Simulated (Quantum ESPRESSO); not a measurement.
# Band extrema and thermoelectric coefficients of CaO

Wanted: the gap, valleys, effective masses and constant-relaxation-time transport of CaO.

Program: Quantum ESPRESSO 7.5. Level of theory: DFT PBEsol, scalar-relativistic, plane waves, GBRV ultrasoft pseudopotentials. Results are calculated unless marked as measured.

## 1. Starting point

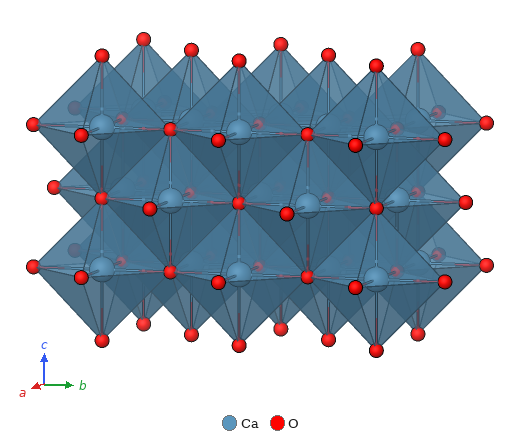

Start, viewed slightly off an axis; calcium blue, oxygen red. 1×2×1 cells are drawn. This picture shows the conventional cell, with its axes. Some periodic images of atoms are drawn too.

## 2. A first look on a coarse mesh

A cheap first run: it tells metal from semiconductor and sets the mesh and the occupations of what follows.

probe.in reads:

```
&CONTROL
  calculation = 'scf'
  prefix      = 'x'
  outdir      = './tmp'
  pseudo_dir  = './pseudo'
  tprnfor     = .true.
  tstress     = .true.
  verbosity   = 'high'
/
&SYSTEM
  ibrav       = 0
  nat         = 2
  ntyp        = 2
  ecutwfc     = 45.0
  ecutrho     = 270.0
  occupations = 'smearing'
  smearing    = 'gaussian'
  degauss     = 0.01
/
&ELECTRONS
  conv_thr         = 1.0d-07
  mixing_beta      = 0.7
  electron_maxstep = 100
/
ATOMIC_SPECIES
 Ca     40.0780  Ca.upf
 O      15.9990  O.upf
CELL_PARAMETERS angstrom
     0.000000000    2.405500000    2.405500000
     2.405500000    0.000000000    2.405500000
     2.405500000    2.405500000    0.000000000
ATOMIC_POSITIONS crystal
 Ca     0.000000000   0.000000000   0.000000000
 O      0.500000000   0.500000000   0.500000000
K_POINTS automatic
 6 6 6 0 0 0
```

Run with:

```bash
> OMP_NUM_THREADS=1 mpirun -n 4 pw.x -nk 4 -in probe.in > probe.out
```

What it wrote:

```text
Program PWSCF v.7.5

     This program is part of the open-source Quantum ESPRESSO suite
     for quantum simulation of materials; please cite
         "P. Giannozzi et al., J. Phys.:Condens. Matter 21 395502 (2009);
         "P. Giannozzi et al., J. Phys.:Condens. Matter 29 465901 (2017);
         "P. Giannozzi et al., J. Chem. Phys. 152 154105 (2020);
     in publications or presentations arising from this work. More details at

     Message from routine setup:
     using ibrav=0 with symmetry is DISCOURAGED, use correct ibrav instead

     G-vector sticks info
     --------------------
     sticks:   dense  smooth     PW     G-vecs:    dense   smooth      PW
     Sum         769     511    163                14163     7727    1363

     Using Slab Decomposition

     bravais-lattice index     =            0
     lattice parameter (alat)  =       6.4286  a.u.
     unit-cell volume          =     187.8636 (a.u.)^3
     number of atoms/cell      =            2
     number of atomic types    =            2
     number of electrons       =        16.00
     number of Kohn-Sham states=           12
     kinetic-energy cutoff     =      45.0000  Ry
     charge density cutoff     =     270.0000  Ry
     scf convergence threshold =      1.0E-07
     mixing beta               =       0.7000
     number of iterations used =            8  plain     mixing
     Exchange-correlation= SLA  PW   PSX  PSC
                           (   1   4  10   8   0   0   0)

     celldm(1)=   6.428642  celldm(2)=   0.000000  celldm(3)=   0.000000
     celldm(4)=   0.000000  celldm(5)=   0.000000  celldm(6)=   0.000000

     crystal axes: (cart. coord. in units of alat)
               a(1) = (   0.000000   0.707107   0.707107 )
               a(2) = (   0.707107   0.000000   0.707107 )
               a(3) = (   0.707107   0.707107   0.000000 )

     reciprocal axes: (cart. coord. in units 2 pi/alat)
               b(1) = ( -0.707107  0.707107  0.707107 )
               b(2) = (  0.707107 -0.707107  0.707107 )
               b(3) = (  0.707107  0.707107 -0.707107 )

     PseudoPot. # 1 for Ca read from file:
     ./pseudo/Ca.upf
     Pseudo is Ultrasoft + core correction, Zval = 10.0
     Using radial grid of  845 points,  6 beta functions with:
                l(1) =   0
                l(2) =   0
                l(3) =   1
                l(4) =   1
                l(5) =   2
                l(6) =   2
     Q(r) pseudized with  8 coefficients,  rinner =    1.500   1.500   1.500
                                                       1.500   1.500

     PseudoPot. # 2 for O  read from file:
     ./pseudo/O.upf
     Pseudo is Ultrasoft + core correction, Zval =  6.0
     Using radial grid of  737 points,  5 beta functions with:
                l(1) =   0
                l(2) =   0
                l(3) =   1
                l(4) =   1
                l(5) =   2
     Q(r) pseudized with  8 coefficients,  rinner =    0.900   0.900   0.900
                                                       0.900   0.900

     atomic species   valence    mass     pseudopotential
     Ca               10.00    40.07800     Ca( 1.00)
     O                 6.00    15.99900     O ( 1.00)

     48 Sym. Ops., with inversion, found

                                    s                        frac. trans.

      isym =  1     identity

 cryst.   s( 1) = (     1          0          0      )
                  (     0          1          0      )
                  (     0          0          1      )

 cart.    s( 1) = (  1.0000000 -0.0000000  0.0000000 )
                  ( -0.0000000  1.0000000  0.0000000 )
                  ( -0.0000000  0.0000000  1.0000000 )

      isym =  2     180 deg rotation - cart. axis [0,0,1]

 cryst.   s( 2) = (     0          1         -1      )
                  (     1          0         -1      )
                  (     0          0         -1      )

 cart.    s( 2) = ( -1.0000000  0.0000000  0.0000000 )
                  (  0.0000000 -1.0000000  0.0000000 )
                  (  0.0000000 -0.0000000  1.0000000 )

      isym =  3     180 deg rotation - cart. axis [0,1,0]

 cryst.   s( 3) = (     0         -1          1      )
                  (     0         -1          0      )
                  (     1         -1          0      )

 cart.    s( 3) = ( -1.0000000 -0.0000000 -0.0000000 )
                  (  0.0000000  1.0000000 -0.0000000 )
                  (  0.0000000  0.0000000 -1.0000000 )

      isym =  4     180 deg rotation - cart. axis [1,0,0]

 cryst.   s( 4) = (    -1          0          0      )
                  (    -1          0          1      )
                  (    -1          1          0      )

 cart.    s( 4) = (  1.0000000  0.0000000 -0.0000000 )
                  ( -0.0000000 -1.0000000 -0.0000000 )
                  ( -0.0000000 -0.0000000 -1.0000000 )

      isym =  5     180 deg rotation - cart. axis [1,1,0]

 cryst.   s( 5) = (    -1          0          1      )
[...]
cart.    s( 5) = ( -0.0000000  1.0000000 -0.0000000 )
[...]
isym =  6     180 deg rotation - cart. axis [1,-1,0]

 cryst.   s( 6) = (     0         -1          0      )
[...]
cart.    s( 6) = (  0.0000000 -1.0000000 -0.0000000 )
[...]
isym =  7      90 deg rotation - cart. axis [0,0,-1]

 cryst.   s( 7) = (     0          1          0      )
[...]
cart.    s( 7) = (  0.0000000  1.0000000  0.0000000 )
[...]
isym =  8      90 deg rotation - cart. axis [0,0,1]

 cryst.   s( 8) = (     1          0         -1      )
[...]
cart.    s( 8) = ( -0.0000000 -1.0000000  0.0000000 )
[...]
isym =  9     180 deg rotation - cart. axis [1,0,1]

 cryst.   s( 9) = (    -1          1          0      )
[...]
cart.    s( 9) = (  0.0000000  0.0000000  1.0000000 )
[...]
isym = 10     180 deg rotation - cart. axis [-1,0,1]

 cryst.   s(10) = (     0          0         -1      )
[...]
cart.    s(10) = ( -0.0000000  0.0000000 -1.0000000 )
[...]
isym = 11      90 deg rotation - cart. axis [0,1,0]

 cryst.   s(11) = (     0          0          1      )
[...]
cart.    s(11) = ( -0.0000000 -0.0000000  1.0000000 )
[...]
isym = 12      90 deg rotation - cart. axis [0,-1,0]

 cryst.   s(12) = (     1         -1          0      )
[...]
cart.    s(12) = (  0.0000000 -0.0000000 -1.0000000 )
[...]
14.6140  15.9123  15.9689  15.9689

     occupation numbers
     1.0000   1.0000   1.0000   1.0000   1.0000   1.0000   1.0000   1.0000
     0.0000   0.0000   0.0000   0.0000

          k = 0.2357 0.0000-0.0000 (   950 PWs)   bands (ev):

   -29.7731 -10.9883 -10.7093 -10.7093  -7.3997   6.3714   7.4060   7.4060
    12.9245  13.3122  14.7696  14.7696

     occupation numbers
     1.0000   1.0000   1.0000   1.0000   1.0000   1.0000   1.0000   1.0000
     0.0000   0.0000   0.0000   0.0000

          k = 0.3536 0.1179-0.1179 (   953 PWs)   bands (ev):

   -29.7298 -11.3491 -10.7520 -10.7482  -7.0713   5.7499   6.8692   7.0424
    12.8349  14.6708  15.6181  15.7363

     occupation numbers
     1.0000   1.0000   1.0000   1.0000   1.0000   1.0000   1.0000   1.0000
     0.0000   0.0000   0.0000   0.0000

          k =-0.2357-0.4714 0.4714 (   958 PWs)   bands (ev):

   -29.6948 -11.6206 -10.8157 -10.7506  -6.7984   5.3556   6.4193   6.5885
    13.8242  15.1343  16.2206  16.6189

     occupation numbers
     1.0000   1.0000   1.0000   1.0000   1.0000   1.0000   1.0000   1.0000
     0.0000   0.0000   0.0000   0.0000

          k =-0.1179-0.3536 0.3536 (   961 PWs)   bands (ev):

   -29.7034 -11.5767 -10.8490 -10.7065  -6.7976   5.3608   6.4641   6.6351
    14.1733  14.9274  15.5735  16.2234

     occupation numbers
     1.0000   1.0000   1.0000   1.0000   1.0000   1.0000   1.0000   1.0000
     0.0000   0.0000   0.0000   0.0000

          k = 0.0000-0.2357 0.2357 (   949 PWs)   bands (ev):

[...]
occupation numbers
[...]
k = 0.4714 0.0000-0.0000 (   962 PWs)   bands (ev):

[...]
occupation numbers
[...]
k =-0.1179-0.5893 0.5893 (   966 PWs)   bands (ev):

[...]
occupation numbers
[...]
k =-0.0000-0.4714 0.4714 (   955 PWs)   bands (ev):

[...]
occupation numbers
[...]
k =-0.7071 0.0000 0.0000 (   982 PWs)   bands (ev):

   -29.6712 -11.2662 -10.8834 -10.8834  -7.5501   6.2707   7.2148   7.2148
    11.1564  15.6408  16.5213  17.1822

     occupation numbers
     1.0000   1.0000   1.0000   1.0000   1.0000   1.0000   1.0000   1.0000
     0.0000   0.0000   0.0000   0.0000

          k =-0.2357-0.4714 0.7071 (   958 PWs)   bands (ev):

   -29.6956 -11.4047 -10.9134 -10.7870  -7.0299   5.7340   6.6196   6.8368
    12.9396  15.0870  16.0674  16.3068

     occupation numbers
     1.0000   1.0000   1.0000   1.0000   1.0000   1.0000   1.0000   1.0000
     0.0000   0.0000   0.0000   0.0000

          k =-0.1179-0.3536 0.5893 (   952 PWs)   bands (ev):

   -29.6783 -11.4013 -10.9868 -10.8481  -7.0078   5.8498   6.4882   6.5808
    14.0753  14.0900  16.2795  16.7268

     occupation numbers
     1.0000   1.0000   1.0000   1.0000   1.0000   1.0000   1.0000   1.0000
     0.0000   0.0000   0.0000   0.0000

          k =-0.7071 0.2357 0.0000 (   956 PWs)   bands (ev):

   -29.6705 -11.1722 -11.0386 -10.9809  -7.2518   6.3624   6.5137   6.7712
    12.5569  15.2309  15.9471  17.3297

     occupation numbers
     1.0000   1.0000   1.0000   1.0000   1.0000   1.0000   1.0000   1.0000
     0.0000   0.0000   0.0000   0.0000

     the Fermi energy is     9.3418 ev

!    total energy              =    -107.37289197 Ry
     estimated scf accuracy    <       0.00000004 Ry
     smearing contrib. (-TS)   =      -0.00000000 Ry
     internal energy E=F+TS    =    -107.37289197 Ry

     The total energy is F=E-TS. E is the sum of the following terms:
     one-electron contribution =     -26.06780602 Ry
     hartree contribution      =      20.80048393 Ry
     xc contribution           =     -19.13670012 Ry
     ewald contribution        =     -82.96886976 Ry

     convergence has been achieved in   7 iterations

     Forces acting on atoms (cartesian axes, Ry/au):

     atom    1 type  1   force =     0.00000000    0.00000000    0.00000000
     atom    2 type  2   force =     0.00000000    0.00000000    0.00000000
     The non-local contrib.  to forces
     atom    1 type  1   force =    -0.00000000   -0.00000000    0.00000000
     atom    2 type  2   force =     0.00000000   -0.00000000    0.00000000
     The ionic contribution  to forces
     atom    1 type  1   force =    -0.00000000   -0.00000000   -0.00000000
     atom    2 type  2   force =    -0.00000000    0.00000000   -0.00000000
     The local contribution  to forces
     atom    1 type  1   force =     0.00000000    0.00000000   -0.00000000
     atom    2 type  2   force =     0.00000000    0.00000000    0.00000000
     The core correction contribution to forces
     atom    1 type  1   force =    -0.00000000    0.00000000    0.00000000
     atom    2 type  2   force =     0.00000000   -0.00000000    0.00000000
     The Hubbard contrib.    to forces
     atom    1 type  1   force =     0.00000000    0.00000000    0.00000000
     atom    2 type  2   force =     0.00000000    0.00000000    0.00000000
     The SCF correction term to forces
     atom    1 type  1   force =    -0.00000000    0.00000000    0.00000000
     atom    2 type  2   force =     0.00000000    0.00000000   -0.00000000

     Total force =     0.000000     Total SCF correction =     0.000000

     Computing stress (Cartesian axis) and pressure

          total   stress  (Ry/bohr**3)                   (kbar)     P=      -29.41
  -0.00019991   0.00000000   0.00000000          -29.41        0.00        0.00
   0.00000000  -0.00019991   0.00000000            0.00      -29.41        0.00
   0.00000000   0.00000000  -0.00019991            0.00        0.00      -29.41

     kinetic stress (kbar)  18573.55      0.00      0.00
                                0.00  18573.55     -0.00
                                0.00     -0.00  18573.55

     local   stress (kbar)  -2141.79      0.00      0.00
                                0.00  -2141.79     -0.00
                                0.00     -0.00  -2141.79

     nonloc. stress (kbar)   4378.69      0.00      0.00
                                0.00   4378.69      0.00
                                0.00      0.00   4378.69

     hartree stress (kbar)   5429.22      0.00      0.00
                                0.00   5429.22      0.00
                                0.00      0.00   5429.22

     exc-cor stress (kbar)  -3073.57     -0.00      0.00
                               -0.00  -3073.57      0.00
                                0.00      0.00  -3073.57

     corecor stress (kbar)  -1539.47     -0.00     -0.00
                               -0.00  -1539.47     -0.00
                               -0.00     -0.00  -1539.47

     ewald   stress (kbar) -21656.03     -0.00      0.00
                               -0.00 -21656.03      0.00
                                0.00      0.00 -21656.03

     hubbard stress (kbar)      0.00      0.00      0.00
                                0.00      0.00      0.00
                                0.00      0.00      0.00

     DFT-D   stress (kbar)      0.00      0.00      0.00
[...]
XDM     stress (kbar)      0.00      0.00      0.00
[...]
dft-nl  stress (kbar)      0.00      0.00      0.00
                                0.00      0.00      0.00
                                0.00      0.00      0.00

     TS-vdW  stress (kbar)      0.00      0.00      0.00
                                0.00      0.00      0.00
                                0.00      0.00      0.00

     MDB     stress (kbar)      0.00      0.00      0.00
                                0.00      0.00      0.00
                                0.00      0.00      0.00

     3D-RISM stress (kbar)      0.00      0.00      0.00
                                0.00      0.00      0.00
                                0.00      0.00      0.00

     Writing all to output data dir ./tmp/x.save/ :
     XML data file, charge density, pseudopotentials, collected wavefunctions

   JOB DONE.
```

Wall time 1.8 s (4 MPI ranks of Arm Neoverse V2, shared host); peak memory 0.08 GiB.

A gap read on the k-mesh alone can miss the band edges.

Numbers from this step:

```
free energy                  : -1460.8826 eV
energy per atom              : -730.4413 eV
volume per atom              : 13.92 Å³
pressure                     : -2.941 GPa
gap on the ground-state mesh : 3.563 eV
```

The cell starts stretched (-2.9 GPa), and the mesh shows a gap of 3.56 eV.

(Part 1 of 5 ends here.)

[Launcher and loader lines and one remark on files are left out of these logs.]

[Logs are printed without paths, hosts, clocks, repeated set-up lines and the standing remarks that a program may print on its own settings, such as how far it seeks lower states.]

[Hosts, paths, dates, database ids (printed as entryN), source tags and the programs' standing remarks are cut or masked in the printed files.]
